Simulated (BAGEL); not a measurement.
# C2H8N2 (1,2-dimethylhydrazine) at 4 levels

We compute a comparison of 4 runs (B3LYP/6-31G*, B3LYP/cc-pVDZ, PBE0/cc-pVDZ, RI-MP2/cc-pVDZ) of C2H8N2 (1,2-dimethylhydrazine). 

The calculation is run with BAGEL 1.2.2.

**1. The molecule**

C2H8N2: 12 atoms, total charge 0, spin state singlet. SMILES: `CNNC`. The shape is that of a PBE0-D4/def2-TZVP optimisation. This is one conformer, not always the lowest.

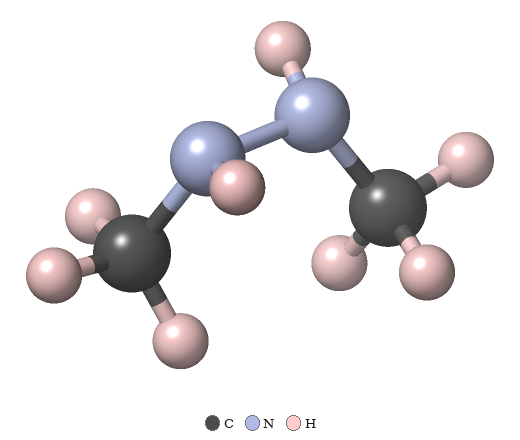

The structure, seen from a chosen angle (carbon dark grey, nitrogen light blue, hydrogen pink).

**2. The energy at B3LYP/6-31G(d) (density fitting with cc-pvqz-jkfit, spherical functions) (run 1)**

job.json reads:

```json
{ "bagel" : [

{
  "title" : "molecule",
  "basis" : "6-31gs.json",
  "df_basis" : "cc-pvqz-jkfit",
  "angstrom" : true,
  "geometry" : [
    { "atom" : "C", "xyz" : [   -1.080800,    0.964670,   -0.249390 ] },
    { "atom" : "N", "xyz" : [   -0.854860,   -0.036820,    0.772500 ] },
    { "atom" : "N", "xyz" : [    0.460130,   -0.508810,    0.926440 ] },
    { "atom" : "C", "xyz" : [    1.204520,   -0.793650,   -0.283120 ] },
    { "atom" : "H", "xyz" : [   -0.832040,    0.656880,   -1.275390 ] },
    { "atom" : "H", "xyz" : [   -2.137250,    1.240970,   -0.226540 ] },
    { "atom" : "H", "xyz" : [   -0.500310,    1.861790,   -0.015120 ] },
    { "atom" : "H", "xyz" : [   -1.456830,   -0.837870,    0.635930 ] },
    { "atom" : "H", "xyz" : [    0.957460,    0.147610,    1.513360 ] },
    { "atom" : "H", "xyz" : [    1.351280,    0.060870,   -0.959530 ] },
    { "atom" : "H", "xyz" : [    0.699840,   -1.586040,   -0.843560 ] },
    { "atom" : "H", "xyz" : [    2.188870,   -1.169600,    0.004410 ] }
  ]
},
{
  "title" : "ks",
  "xc_func" : "b3lyp"
},
{
  "title" : "print",
  "file" : "orbitals.molden",
  "orbitals" : true
}

]}
```

The basis set 6-31G* is read from a file made from the Basis Set Exchange's data (not shown).

Launch:

```
$ BAGEL_NUM_THREADS=1 BAGEL job.json > job.out
```

Output:

```text
* using 1 threads per process

  ===============================================================
  ===============================================================

  *** Geometry ***

  { "atom" : "C", "xyz" : [     -2.042416,      1.822962,     -0.471279 ] },
  { "atom" : "N", "xyz" : [     -1.615451,     -0.069580,      1.459813 ] },
  { "atom" : "N", "xyz" : [      0.869520,     -0.961512,      1.750718 ] },
  { "atom" : "C", "xyz" : [      2.276213,     -1.499781,     -0.535019 ] },
  { "atom" : "H", "xyz" : [     -1.572328,      1.241323,     -2.410138 ] },
  { "atom" : "H", "xyz" : [     -4.038817,      2.345093,     -0.428099 ] },
[... 4 lines of this table left out ...]
  { "atom" : "H", "xyz" : [      1.322506,     -2.997181,     -1.594097 ] },
  { "atom" : "H", "xyz" : [      4.136365,     -2.210224,      0.008334 ] },

  Number of auxiliary basis functions:      832

  Since a DF basis is specified, we compute 2- and 3-index integrals:
    o Being stored without compression. Storage requirement is 0.035 GB

  Number of basis functions:       72
  Number of electrons      :       34

    * METHOD: MOLECULE                             0.66

  *** Kohn-Sham DFT ***

    * Removing 23611 points whose weight is below 1.00e-10
    * Grid points: 155261

  === Nuclear Repulsion ===
   137.5895821142

       - DIIS with orbital gradients will be used.

  === KS iteration (b3lyp / 6-31gs.json) ===
      0       -159.09310505          0.17279606           0.39
      1       -151.02184746          0.12761162           0.36
      2       -136.51557170          0.23380515           0.37
      3       -167.28965047          0.20381588           0.36
      4       -171.09150072          0.19362958           0.36
      5       -173.18509927          0.17970610           0.38
[... 16 lines of this table left out ...]
     22       -190.47323602          0.00000003           0.37
     23       -190.47323602          0.00000001           0.37
    * SCF iteration converged.

    * Permanent dipole moment:
           (   -0.116825,    -0.161556,     0.503001) a.u.

    * METHOD: KS                                   9.59

    * METHOD: PRINT                                0.01

  ===============================================================
```

It took 11 s on 1 thread of Arm Neoverse V2, shared host; peak memory 0.52 GiB.

**3. The energy at B3LYP/cc-pVDZ (density fitting with cc-pvqz-jkfit) (run 2)**

input.json reads:

```json
{ "bagel": [

{
  "title": "molecule",
  "basis": "cc-pvdz.json",
  "df_basis": "cc-pvqz-jkfit",
  "angstrom": true,
  "geometry": [
    { "atom": "C", "xyz": [   -1.080800,    0.964670,   -0.249390 ] },
    { "atom": "N", "xyz": [   -0.854860,   -0.036820,    0.772500 ] },
    { "atom": "N", "xyz": [    0.460130,   -0.508810,    0.926440 ] },
    { "atom": "C", "xyz": [    1.204520,   -0.793650,   -0.283120 ] },
    { "atom": "H", "xyz": [   -0.832040,    0.656880,   -1.275390 ] },
    { "atom": "H", "xyz": [   -2.137250,    1.240970,   -0.226540 ] },
    { "atom": "H", "xyz": [   -0.500310,    1.861790,   -0.015120 ] },
    { "atom": "H", "xyz": [   -1.456830,   -0.837870,    0.635930 ] },
    { "atom": "H", "xyz": [    0.957460,    0.147610,    1.513360 ] },
    { "atom": "H", "xyz": [    1.351280,    0.060870,   -0.959530 ] },
    { "atom": "H", "xyz": [    0.699840,   -1.586040,   -0.843560 ] },
    { "atom": "H", "xyz": [    2.188870,   -1.169600,    0.004410 ] }
  ]
},
{ "title": "ks", "xc_func": "b3lyp" },
{ "title": "print", "file": "orbitals.molden", "orbitals": true }

]}
```

The basis set cc-pVDZ is read from a file made from the Basis Set Exchange's data (not shown).

Launch:

```
$ BAGEL_NUM_THREADS=1 BAGEL input.json > input.out
```

Output:

```text
* using 1 threads per process

  ===============================================================
  ===============================================================

  *** Geometry ***

  { "atom" : "C", "xyz" : [     -2.042416,      1.822962,     -0.471279 ] },
  { "atom" : "N", "xyz" : [     -1.615451,     -0.069580,      1.459813 ] },
  { "atom" : "N", "xyz" : [      0.869520,     -0.961512,      1.750718 ] },
  { "atom" : "C", "xyz" : [      2.276213,     -1.499781,     -0.535019 ] },
  { "atom" : "H", "xyz" : [     -1.572328,      1.241323,     -2.410138 ] },
  { "atom" : "H", "xyz" : [     -4.038817,      2.345093,     -0.428099 ] },
[... 4 lines of this table left out ...]
  { "atom" : "H", "xyz" : [      1.322506,     -2.997181,     -1.594097 ] },
  { "atom" : "H", "xyz" : [      4.136365,     -2.210224,      0.008334 ] },

  Number of auxiliary basis functions:      832

  Since a DF basis is specified, we compute 2- and 3-index integrals:
    o Being stored without compression. Storage requirement is 0.061 GB

  Number of basis functions:       96
  Number of electrons      :       34

    * METHOD: MOLECULE                             0.70

  *** Kohn-Sham DFT ***

    * Removing 23611 points whose weight is below 1.00e-10
    * Grid points: 155261

  === Nuclear Repulsion ===
   137.5895821142

       - DIIS with orbital gradients will be used.

  === KS iteration (b3lyp / cc-pvdz.json) ===
      0       -158.01318265          0.11400144           0.52
      1       -148.84757986          0.11872995           0.51
      2       -135.24656256          0.19727306           0.51
      3       -173.27072900          0.13792268           0.50
      4       -178.93410790          0.11277519           0.50
      5       -183.95021463          0.09167829           0.49
[... 13 lines of this table left out ...]
     19       -190.48468850          0.00000001           0.50
     20       -190.48468850          0.00000001           0.50
    * SCF iteration converged.

    * Permanent dipole moment:
           (   -0.097562,    -0.134928,     0.420075) a.u.

    * METHOD: KS                                  11.52

    * METHOD: PRINT                                0.02

  ===============================================================
```

Run time: 13 s. Hardware: 1 thread of Arm Neoverse V2, shared host; peak memory 0.67 GiB.

**4. The energy at PBE0/cc-pVDZ (density fitting with cc-pvqz-jkfit) (run 3)**

job.json reads:

```json
{ "bagel": [

{
  "title": "molecule",
  "basis": "cc-pvdz.json",
  "df_basis": "cc-pvqz-jkfit",
  "angstrom": "true",
  "geometry": [
    { "atom": "C", "xyz": [      -1.080800,       0.964670,      -0.249390 ] },
    { "atom": "N", "xyz": [      -0.854860,      -0.036820,       0.772500 ] },
    { "atom": "N", "xyz": [       0.460130,      -0.508810,       0.926440 ] },
    { "atom": "C", "xyz": [       1.204520,      -0.793650,      -0.283120 ] },
    { "atom": "H", "xyz": [      -0.832040,       0.656880,      -1.275390 ] },
    { "atom": "H", "xyz": [      -2.137250,       1.240970,      -0.226540 ] },
    { "atom": "H", "xyz": [      -0.500310,       1.861790,      -0.015120 ] },
    { "atom": "H", "xyz": [      -1.456830,      -0.837870,       0.635930 ] },
    { "atom": "H", "xyz": [       0.957460,       0.147610,       1.513360 ] },
    { "atom": "H", "xyz": [       1.351280,       0.060870,      -0.959530 ] },
    { "atom": "H", "xyz": [       0.699840,      -1.586040,      -0.843560 ] },
    { "atom": "H", "xyz": [       2.188870,      -1.169600,       0.004410 ] }
  ]
},

{ "title": "ks", "xc_func": "pbe0" },

{ "title": "print", "file": "orbitals.molden", "orbitals": "true" }

]}
```

The basis set cc-pVDZ is read from a file made from the Basis Set Exchange's data (not shown).

Launch:

```
$ BAGEL_NUM_THREADS=1 BAGEL job.json > job.out
```

Output:

```text
* using 1 threads per process

  ===============================================================
  ===============================================================

  *** Geometry ***

  { "atom" : "C", "xyz" : [     -2.042416,      1.822962,     -0.471279 ] },
  { "atom" : "N", "xyz" : [     -1.615451,     -0.069580,      1.459813 ] },
  { "atom" : "N", "xyz" : [      0.869520,     -0.961512,      1.750718 ] },
  { "atom" : "C", "xyz" : [      2.276213,     -1.499781,     -0.535019 ] },
  { "atom" : "H", "xyz" : [     -1.572328,      1.241323,     -2.410138 ] },
  { "atom" : "H", "xyz" : [     -4.038817,      2.345093,     -0.428099 ] },
[... 4 lines of this table left out ...]
  { "atom" : "H", "xyz" : [      1.322506,     -2.997181,     -1.594097 ] },
  { "atom" : "H", "xyz" : [      4.136365,     -2.210224,      0.008334 ] },

  Number of auxiliary basis functions:      832

  Since a DF basis is specified, we compute 2- and 3-index integrals:
    o Being stored without compression. Storage requirement is 0.061 GB

  Number of basis functions:       96
  Number of electrons      :       34

    * METHOD: MOLECULE                             0.71

  *** Kohn-Sham DFT ***

    * Removing 23611 points whose weight is below 1.00e-10
    * Grid points: 155261

  === Nuclear Repulsion ===
   137.5895821142

       - DIIS with orbital gradients will be used.

  === KS iteration (pbe0 / cc-pvdz.json) ===
      0       -157.75068303          0.11370954           0.51
      1       -149.24762495          0.12418784           0.49
      2       -135.92992158          0.19494891           0.50
      3       -176.42049889          0.12678871           0.49
      4       -184.00728838          0.09110771           0.50
      5       -186.11219021          0.07773317           0.48
[... 14 lines of this table left out ...]
     20       -190.26011936          0.00000001           0.48
     21       -190.26011936          0.00000000           0.48
    * SCF iteration converged.

    * Permanent dipole moment:
           (   -0.103866,    -0.143631,     0.447181) a.u.

    * METHOD: KS                                  11.78

    * METHOD: PRINT                                0.02

  ===============================================================
```

Run time: 13 s. Hardware: 1 thread of Arm Neoverse V2, shared host; peak memory 0.67 GiB.

**5. The energy at RI-MP2/cc-pVDZ (density fitting with cc-pvqz-jkfit) (run 4)**

calc.json reads:

```json
{ "bagel": [

{
  "title": "molecule",
  "basis": "cc-pvdz.json",
  "df_basis": "cc-pvqz-jkfit",
  "angstrom": true,
  "geometry": [
    { "atom": "C", "xyz": [      -1.080800,       0.964670,      -0.249390 ] },
    { "atom": "N", "xyz": [      -0.854860,      -0.036820,       0.772500 ] },
    { "atom": "N", "xyz": [       0.460130,      -0.508810,       0.926440 ] },
    { "atom": "C", "xyz": [       1.204520,      -0.793650,      -0.283120 ] },
    { "atom": "H", "xyz": [      -0.832040,       0.656880,      -1.275390 ] },
    { "atom": "H", "xyz": [      -2.137250,       1.240970,      -0.226540 ] },
    { "atom": "H", "xyz": [      -0.500310,       1.861790,      -0.015120 ] },
    { "atom": "H", "xyz": [      -1.456830,      -0.837870,       0.635930 ] },
    { "atom": "H", "xyz": [       0.957460,       0.147610,       1.513360 ] },
    { "atom": "H", "xyz": [       1.351280,       0.060870,      -0.959530 ] },
    { "atom": "H", "xyz": [       0.699840,      -1.586040,      -0.843560 ] },
    { "atom": "H", "xyz": [       2.188870,      -1.169600,       0.004410 ] }
  ]
},

{
  "title": "hf"
},

{
  "title": "mp2",
  "ncore": 4
}

]}
```

The basis set cc-pVDZ is read from a file made from the Basis Set Exchange's data (not shown).

Launch:

```
$ BAGEL_NUM_THREADS=1 BAGEL calc.json > calc.out
```

Output:

```text
* using 1 threads per process

  ===============================================================
  ===============================================================

  *** Geometry ***

  { "atom" : "C", "xyz" : [     -2.042416,      1.822962,     -0.471279 ] },
  { "atom" : "N", "xyz" : [     -1.615451,     -0.069580,      1.459813 ] },
  { "atom" : "N", "xyz" : [      0.869520,     -0.961512,      1.750718 ] },
[... 8 lines of this table left out ...]
  { "atom" : "H", "xyz" : [      4.136365,     -2.210224,      0.008334 ] },

  Number of auxiliary basis functions:      832

  Since a DF basis is specified, we compute 2- and 3-index integrals:
    o Being stored without compression. Storage requirement is 0.061 GB

  Number of basis functions:       96
  Number of electrons      :       34

    * METHOD: MOLECULE                             0.70

  *** RHF ***

  === Nuclear Repulsion ===
   137.5895821142

      * DIIS with orbital gradients will be used.

  === RHF iteration (cc-pvdz.json) ===
      0       -189.05987043          0.01431057           0.14
      1       -189.21400711          0.00711700           0.13
      2       -189.24418503          0.00157953           0.11
[... 9 lines of this table left out ...]
     12       -189.24647612          0.00000001           0.12
    * SCF iteration converged.

    * Permanent dipole moment:
           (   -0.124805,    -0.172519,     0.537166) a.u.

    * METHOD: HF                                   1.91

  *** RHF ***

  === Nuclear Repulsion ===
   137.5895821142

      * DIIS with orbital gradients will be used.

  === RHF iteration (cc-pvdz.json) ===
      0       -189.24647612          0.00000000           0.12
    * SCF iteration converged.

    * Permanent dipole moment:
           (   -0.124805,    -0.172519,     0.537166) a.u.

  === DF-MP2 calculation ===

    * freezing 4 orbitals
    * 3-index integral transformation done
    * assembly done

      MP2 correlation energy:   -0.6340673534      0.11

      MP2 total energy:       -189.8805434704

    * METHOD: MP2                                  0.38

  ===============================================================
```

It took 3.3 s on 1 thread of Arm Neoverse V2, shared host; peak memory 0.19 GiB.

**6. All runs side by side**

| run | level | frozen core orbitals | energy (Eh) | dipole moment (D) | HOMO energy (eV) | LUMO energy (eV) | wall time |
| --- | --- | --- | --- | --- | --- | --- | --- |
| 1 | B3LYP/6-31G* (density fitting with cc-pvqz-jkfit, spherical functions) | – | -190.473236 | 1.38 | -5.83 | 2.37 | 11 s |
| 2 | B3LYP/cc-pVDZ (density fitting with cc-pvqz-jkfit) | – | -190.484689 | 1.15 | -5.88 | 1.58 | 13 s |
| 3 | PBE0/cc-pVDZ (density fitting with cc-pvqz-jkfit) | – | -190.260119 | 1.22 | -6.16 | 1.95 | 13 s |
| 4 | RI-MP2/cc-pVDZ (density fitting with cc-pvqz-jkfit) | 4 | -189.880543 | – | – | – | 3.3 s |

**7. What came out**

```
                                          quantity          value
                               run 4: total energy  -189.88054 Eh
run 4: correlation energy (4 core orbitals frozen)     -634.1 mEh
```

In words: Over runs 1, 2, 3 the dipole moment (its size) runs from 1.15 D (B3LYP/cc-pVDZ) to 1.38 D (B3LYP/6-31G*). Over runs 1, 2, 3 the HOMO–LUMO gap runs from 7.46 eV (B3LYP/cc-pVDZ) to 8.20 eV (B3LYP/6-31G*). Totals of different functionals can't be ranked against each other. All runs together took 39 s, the longest 13 s.
